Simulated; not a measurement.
# ZrPt: single-point calculation

System: ZrPt (Pm-3m, 2 atoms in the cell).
Method: DFT, PBE, plane waves, PAW, spin-orbit coupling.

The structure was built on a prototype by a generator; it need not be a known phase. Figures and captions count atoms from 1; the log counts them from 0 in places.

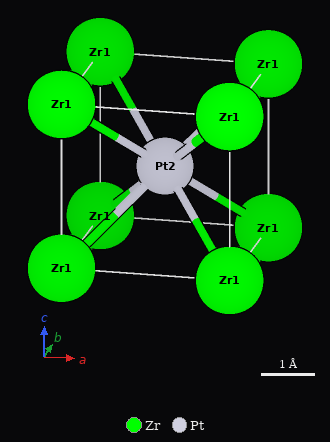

The structure as given in the input (ball-and-stick view of the cell of the calculation, seen at an oblique angle; atoms are numbered from 1 in the order of the input). An atom can appear more than once, as a periodic image.

## Key numbers

```tsv
quantity	value
outcome	converged
space group (tolerance 0.01 Å)	Pm-3m (221)
electrons treated	30
free energy	−16744.1146 eV
Fermi energy	19.158 eV
net moment of the cell	0.00 μB
integrated absolute moment	0.00 μB
pressure	7.25 GPa
largest force (length of the vector)	under 0.001 eV/Å
hardware	4 threads of AMD EPYC (Zen 3), 32 GiB of memory available, shared host
wall time	4.3 s (CPU time 15 s)
peak memory	0.58 GiB
```

Settings chosen away from the usual ones: accuracy = "low", scf.occupations.method = "fermi_dirac", scf.occupations.width = 0.001. These settings are looser than, or depart from, a standard set-up, so the numbers are not reference values for this system. The input asks for low accuracy.

## Input
```yaml
crystal:
  lattice:
    - [3.3099972314, 0.0, 0.0]
    - [0.0, 3.3099972314, 0.0]
    - [0.0, 0.0, 3.3099972314]
  atoms:
    - { symbol: Zr, position: [0.0, 0.0, 0.0] }
    - { symbol: Pt, position: [0.5, 0.5, 0.5] }
basis:
  ecutwfc: 420
  ecutrho_ratio: 4
kpoints:
  mp_grid: { grid: [8, 8, 8] }
hamiltonian:
  xc: pbe
scf:
  occupations: { method: fermi_dirac, width: 0.001 }
output:
  forces: true
  stress: true
  write_density: true
  write_potential: true
  elf: true
  volumetric_format: npy
magnetization:
  noncollinear: true
  spin_orbit: true
accuracy: low
```

Command:
```bash
dft run input.yaml --threads 4 --pin off --max-ram 9216MiB --backend cpu --events-out ev --progress --plain --runs-dir out
```

## What the program printed
```
Engine: dft, x86_64-unknown-linux-gnu
Pseudopotentials: kind: paw_fr
Pseudopotential: Zr, paw_fr, valence charge 12, recommended cutoff 420 eV (normal), Zr.paw#standard-fr
Pseudopotential: Pt, paw_fr, valence charge 18, recommended cutoff 420 eV (normal), Pt.paw#standard-fr
Functional definition: PBE
  parameter kappa = 0.804
  parameter beta = 0.06672455060314922
  exchange = pbe_x(kappa = kappa, mu = beta*pi^2/3)
  correlation = pbe_c(beta = beta)
non-collinear run that drives no moment, with spin-orbit: no starting moment large enough to seed its density (crystal.atoms[].spin), no starting occupations that ask for one, no magnetisation constraint and no magnetic field, so the semilocal B_xc is pinned to zero
Crystal: 2 atoms, lattice volume = 36.265 Å³
Basis set: ecut = 420 eV, 739 PW (Γ), exchange–correlation on 48×48×48 points (8 copies of the dense FFT grid, shifted against one another)
Bands: 38, of which v1, the nominal top of the filled ones, is band 30 counted from 1 (29 counted from 0)
Symmetry: 48 space group operations + 48 with time reversal
Magnetic group: BNS 221.93 (UNI 1595), of the structure as read, at distance tolerance 3.3e-5 Å
k-points: 35 of 512
Projection manifold: j_resolved (fully-relativistic pseudo-atomic orbitals)
Non-local potential: Zr, projectors of the file, l = 0: 3, l = 1: 4, l = 2: 4, l = 3: 4
Non-local potential: Pt, projectors of the file, l = 0: 3, l = 1: 4, l = 2: 4, l = 3: 2
PAW form: soft (Blöchl's): semilocal exchange-correlation on the pseudo side does not see the compensation charge
PAW one-centre angular grid: Zr, 590 points (default); XC on 64 Gauss nodes
PAW one-centre angular grid: Pt, 590 points (default); XC on 64 Gauss nodes
Initial density: superposition of atomic densities (chi_scale 0.1, normalization cell, long waves kept (reshape's long-wave potential 0.00 eV rms))
Initial wavefunctions: pseudopotential atomic-orbital guess
Functional: x = pbe(κ = 0.804, μ = 0.2195149727645171), c = pbe(β = 0.06672455060314922)
SCF iter   1: F=—  HF=-16749.743709 eV  |F-HF|=—  |Δ(HF+E_count)|=         —  Δρ=2.75e-1  dr2=5.20e1  dr2_m=0.00e0 (ungated)  ethr=3.10e-3  |M|=0.00e0 ∫|m|=0.00e0 μB  |m|>n=0.0e0 m-floor=0.0e0 τ_xc=0.0e0  β_m=0.30  ⟨swp⟩=5.7  Hψ=2820  notcnv=0
preconditioner: auto → none  [insulator: Δε(μ)=0.010 eV  Ē_g=4.817 eV  σ=0.001 eV  W_gap=0.92  n_scr=6 (ndim 8)  ℏωp=23.1 eV  f_vac=0.000  D(μ)=7.18/eV (n_scr^D=122)  ε∞_Penn≈23.9]
SCF iter   2: F=—  HF=-16750.227997 eV  |F-HF|=—  |Δ(HF+E_count)|=   4.84e-1  Δρ=1.85e-1  dr2=2.40e1  dr2_m=0.00e0 (ungated)  ethr=3.10e-3  |M|=0.00e0 ∫|m|=0.00e0 μB  |m|>n=0.0e0 m-floor=0.0e0 τ_xc=0.0e0  β_m=0.24  ⟨swp⟩=4.0  Hψ=1806  notcnv=0  defer=124
SCF iter   3: F=—  HF=-16744.795894 eV  |F-HF|=—  |Δ(HF+E_count)|=    5.43e0  Δρ=6.60e-2  dr2=3.34e0  dr2_m=0.00e0 (ungated)  ethr=3.10e-3  |M|=0.00e0 ∫|m|=0.00e0 μB  |m|>n=0.0e0 m-floor=0.0e0 τ_xc=0.0e0  β_m=0.62  ⟨swp⟩=3.0  Hψ=1475  notcnv=0  defer=96
SCF iter   4: F=—  HF=-16744.693948 eV  |F-HF|=—  |Δ(HF+E_count)|=   1.02e-1  Δρ=7.24e-2  dr2=4.16e0  dr2_m=0.00e0 (ungated)  ethr=3.10e-3  |M|=0.00e0 ∫|m|=0.00e0 μB  |m|>n=0.0e0 m-floor=0.0e0 τ_xc=0.0e0  β_m=0.51  ⟨swp⟩=2.9  Hψ=1325  notcnv=0  defer=108
SCF iter   5: F=—  HF=-16744.353095 eV  |F-HF|=—  |Δ(HF+E_count)|=   3.41e-1  Δρ=4.48e-2  dr2=1.60e0  dr2_m=0.00e0 (ungated)  ethr=3.10e-3  |M|=0.00e0 ∫|m|=0.00e0 μB  |m|>n=0.0e0 m-floor=0.0e0 τ_xc=0.0e0  β_m=0.73  ⟨swp⟩=2.1  Hψ=894  notcnv=0  defer=102
SCF iter   6: F=—  HF=-16744.182673 eV  |F-HF|=—  |Δ(HF+E_count)|=   1.70e-1  Δρ=2.25e-2  dr2=3.91e-1  dr2_m=0.00e0 (ungated)  ethr=3.10e-3  |M|=0.00e0 ∫|m|=0.00e0 μB  |m|>n=0.0e0 m-floor=0.0e0 τ_xc=0.0e0  β_m=0.71  ⟨swp⟩=2.0  Hψ=749  notcnv=0  defer=100
SCF iter   7: F=—  HF=-16744.132146 eV  |F-HF|=—  |Δ(HF+E_count)|=   5.05e-2  Δρ=1.13e-2  dr2=9.90e-2  dr2_m=0.00e0 (ungated)  ethr=1.30e-3  |M|=0.00e0 ∫|m|=0.00e0 μB  |m|>n=0.0e0 m-floor=0.0e0 τ_xc=0.0e0  β_m=0.85  ⟨swp⟩=1.7  Hψ=761  notcnv=0  defer=102
SCF iter   8: F=—  HF=-16744.115886 eV  |F-HF|=—  |Δ(HF+E_count)|=   1.63e-2  Δρ=3.27e-3  dr2=8.47e-3  dr2_m=0.00e0 (ungated)  ethr=3.30e-4  |M|=0.00e0 ∫|m|=0.00e0 μB  |m|>n=0.0e0 m-floor=0.0e0 τ_xc=0.0e0  β_m=0.93  ⟨swp⟩=2.1  Hψ=884  notcnv=0  defer=104
SCF iter   9: F=—  HF=-16744.114629 eV  |F-HF|=—  |Δ(HF+E_count)|=   1.26e-3  Δρ=6.71e-4  dr2=3.14e-4  dr2_m=0.00e0 (ungated)  ethr=2.82e-5  |M|=0.00e0 ∫|m|=0.00e0 μB  |m|>n=0.0e0 m-floor=0.0e0 τ_xc=0.0e0  β_m=0.70  ⟨swp⟩=2.1  Hψ=857  notcnv=0  defer=104
SCF iter  10: F=—  HF=-16744.114577 eV  |F-HF|=—  |Δ(HF+E_count)|=   5.22e-5  Δρ=9.27e-5  dr2=1.43e-6  dr2_m=0.00e0 (ungated)  ethr=1.05e-6  |M|=0.00e0 ∫|m|=0.00e0 μB  |m|>n=0.0e0 m-floor=0.0e0 τ_xc=0.0e0  β_m=0.85  ⟨swp⟩=2.0  Hψ=908  notcnv=0  defer=104
SCF iter  11: F=—  HF=-16744.114575 eV  |F-HF|=—  |Δ(HF+E_count)|=   1.42e-6  Δρ=4.29e-5  dr2=9.00e-7  dr2_m=0.00e0 (ungated)  ethr=4.77e-9  |M|=0.00e0 ∫|m|=0.00e0 μB  |m|>n=0.0e0 m-floor=0.0e0 τ_xc=0.0e0  β_m=0.78  ⟨swp⟩=2.0  Hψ=893  notcnv=0  defer=104
SCF iter  12: F=-16744.114575 eV  HF=-16744.114575 eV  |F-HF|=2.33e-8  |Δ(HF+E_count)|=   1.15e-7  Δρ=9.86e-6  dr2=3.85e-8  dr2_m=0.00e0 (ungated)  ethr=3.33e-10  |M|=0.00e0 ∫|m|=0.00e0 μB  |m|>n=0.0e0 m-floor=0.0e0 τ_xc=0.0e0  ⟨swp⟩=11.0  Hψ=4331  notcnv=0
SCF 1 converged in 12 iterations: F = -16744.114575 eV  dr2 = 3.85e-8
  greatest PAW one-centre occupation: 1.000 electrons in one spin orbital (limit 2), on the Pt atom at site 1 (counted from 0), in its partial waves of l = 0
```

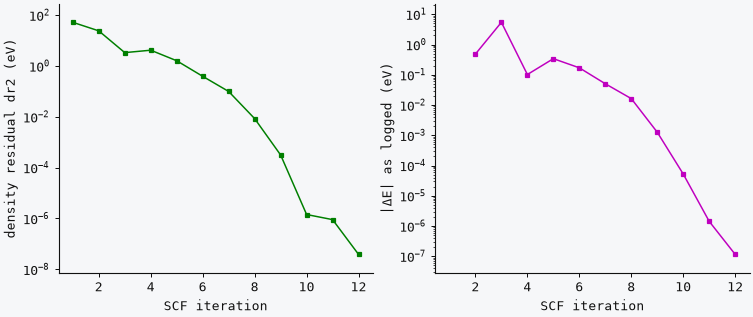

Convergence of the self-consistent field: density residual dr2 and size of the energy change against the SCF iteration. The residual falls almost steadily, with no more than small rises.

```
SCF converged after 12 iterations
Magnetization: |M| = 0.0000 μB,  M = (+0.0000, +0.0000, +0.0000) μB
Absolute magnetization: 0.0000 μB (∫|m|)
  site 0: m = (+0.0000, +0.0000, +0.0000) μB, |m| = 0.0000 μB  (R = 1.18 Å)
  site 1: m = (+0.0000, +0.0000, +0.0000) μB, |m| = 0.0000 μB  (R = 1.18 Å)
Free energy (F): -16744.114575 eV
Harris-Foulkes:  -16744.114575 eV  (|F-HF|=2.33e-8)
Internal energy: -16744.114559 eV  (E = F + TS)
E sigma→0 (E₀):  -16744.114567 eV
Entropy (-TS):   -0.000016 eV (-0.008 meV/atom)
Fermi energy:    19.157877 eV
--- Per-component energies (eV) ---
  E_band       = -258.087336
  E_kinetic    = 973.742075
  E_local      = -2326.109184  (includes V_loc(G=0)·N_el)
  E_nonlocal   = 266.026942
  E_hartree    = 845.129014
  E_xc         = -425.814486
  E_vxc        = -496.912881  (∫ρ·V_xc dr)
  E_paw        = -12435.212208  (= ΣΔE_a)
  E_vpaw       = -365.088895  (= ΣTr[D̂ρ^β])
  E_aug_tail   = 0.000183  (compensation charges beyond the density's cutoff)
  E_ewald      = -3641.876896
  E_smearing   = -0.000016  (= −TS)
  E_closure    = 0.000000  (closes the sum)
  Σ components = -16744.114575   (vs F -16744.114575, Δ=0.00e0)
--- Forces (eV/Å), atoms counted from 1 ---
  atom   1  Zr    -0.00000000    -0.00000000     0.00000000
  atom   2  Pt     0.00000000    -0.00000000     0.00000000
  max |Σ_I F_I| component: 1.79e-29 eV/Å
--- Stress (GPa, compression-positive) ---
        7.252472       0.000000       0.000000
        0.000000       7.252472       0.000000
        0.000000      -0.000000       7.252472
  P = ⅓ Tr σ = 7.2525 GPa (72.525 kbar)
--- Band table (eV; the first three rows and the last of 35) ---
  k-point 0: bands = ["-79.3685", "-79.3685", "-44.7102", "-44.7102", "-30.0806", "-30.0806", "-29.7385", "-29.7385", "-29.7385", "-29.7385", "-9.1607", "-9.1607", "-7.3742", "-7.3742", "-7.3742", "-7.3742", "10.9528", "10.9528", "13.4102", "13.4102", "13.4102", "13.4102", "15.7838", "15.7838", "15.7838", "15.7838", "16.4870", "16.4870", "20.1642", "20.1642", "20.1642", "20.1642", "23.1857", "23.1857", "23.1857", "23.1857", "23.4543", "23.4543"]
  k-point 1: bands = ["-79.3684", "-79.3684", "-44.7107", "-44.7107", "-30.0890", "-30.0890", "-29.7378", "-29.7378", "-29.7288", "-29.7288", "-9.1777", "-9.1777", "-7.4199", "-7.4199", "-7.3714", "-7.3714", "11.2624", "11.2624", "13.5255", "13.5255", "13.6118", "13.6118", "15.7611", "15.7611", "15.8188", "15.8188", "16.4924", "16.4924", "19.8763", "19.8763", "20.2463", "20.2463", "22.1469", "22.1469", "22.4699", "22.4699", "23.1267", "23.1267"]
  k-point 2: bands = ["-79.3681", "-79.3681", "-44.7120", "-44.7120", "-30.1080", "-30.1080", "-29.7362", "-29.7362", "-29.7066", "-29.7066", "-9.2226", "-9.2226", "-7.5232", "-7.5232", "-7.3648", "-7.3648", "12.1170", "12.1170", "13.8379", "13.8379", "14.1143", "14.1143", "15.7235", "15.7235", "15.8968", "15.8968", "16.5465", "16.5465", "19.1585", "19.1585", "20.0906", "20.0906", "20.8783", "20.8783", "21.1818", "21.1818", "22.7170", "22.7170"]
  k-point 34: bands = ["-79.3664", "-79.3664", "-44.7209", "-44.7209", "-29.9831", "-29.9831", "-29.7752", "-29.7752", "-29.7752", "-29.7752", "-9.4436", "-9.4436", "-7.7251", "-7.7251", "-7.7251", "-7.7251", "14.6575", "14.6575", "14.6575", "14.6575", "15.3272", "15.3272", "16.2033", "16.2033", "16.9450", "16.9450", "16.9450", "16.9450", "17.5851", "17.5851", "17.5851", "17.5851", "21.3865", "21.3865", "23.8129", "23.8129", "23.8129", "23.8129"]
```
